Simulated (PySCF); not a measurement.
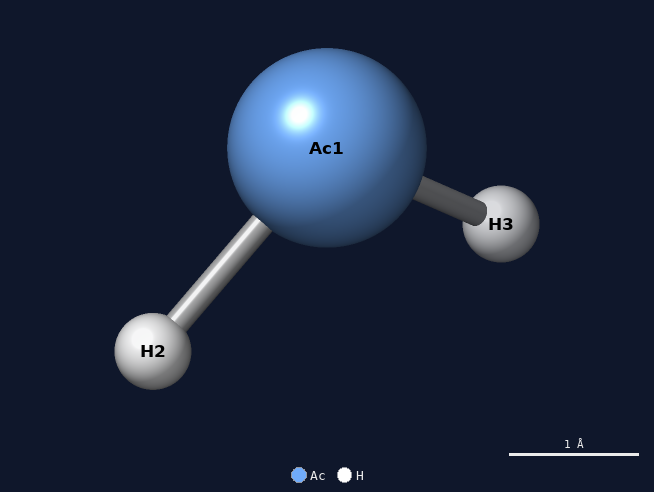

The atoms are numbered. State: charge +1, singlet. The computed structure is the end point of a PBE0/RSC97/def2-TZVP with core potentials optimisation.

What is the geometry at Ac1?

Answer. Ac1 has 2 neighbours (H2 at 2.09, H3 at 2.09 Å); the arrangement is bent.

The search tried a few shapes and spins; others may lie lower.

Timing: the calculation behind this (3 atoms in its input) needed 31 s on 4 threads (processor not recorded).
